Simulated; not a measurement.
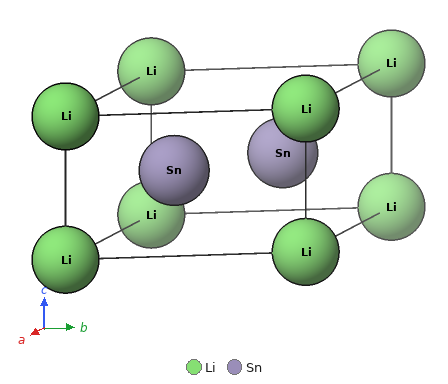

This spheres-only model is shown slightly off an axis. The wireframe shows the conventional unit cell.

LiSn₂, AlB₂ type, space group P6/mmm (No. 191), a = 5.234 Å, b = 5.234 Å, c = 3.143 Å, α = 90.00°, β = 90.00°, γ = 120.00°. The model was built from a random cell made by a generator, so it need not be a real form of the compound. Earlier steps of the study, as a rule a relaxation of our own, may have changed the cell and positions, so they can lie some per cent off the listed ones. A calculation with the program used it as input.

This one geometry was computed with an electronic-structure code (DFT, plane waves, PAW) at three levels of theory: LDA, r2SCAN and PBE.

Which level gives the highest pressure at this volume, and what does that say about its equilibrium volume?

Highest: PBE (0.0 GPa), which points to the largest equilibrium volume. Lowest, with the smallest volume: LDA (-3.1 GPa). Levels within 0.5 GPa of each other can't be told apart.

How does the band gap change with the level of theory?

All levels give a metal.

Collect the results in a table.

| level | cutoff (eV) | k-mesh of the run's cell | gap (eV) | pressure (GPa) |
| --- | --- | --- | --- | --- |
| LDA | 420 | 12×12×14 | metal | -3.1 |
| r2SCAN | 500 | 12×12×14 | metal | -1.2 |
| PBE | 420 | 12×12×14 | metal | 0.0 |

Gaps are taken on the k-mesh, the band path or extra points of each run.

Wall times with 3 atoms in the input: LDA single point, 17 s; PBE single point, 19 s; r2SCAN single point, 28 s. They ran on one thread of AMD EPYC 9R45 (Zen 5). Launch command: `dft run input.yaml --threads 1 --pin off --max-ram 2560MiB --backend cpu --events-out ev --progress --plain --runs-dir out`. The times give a sense of scale, and aren't a controlled comparison. The hosts were shared with other jobs. The program was a development build.
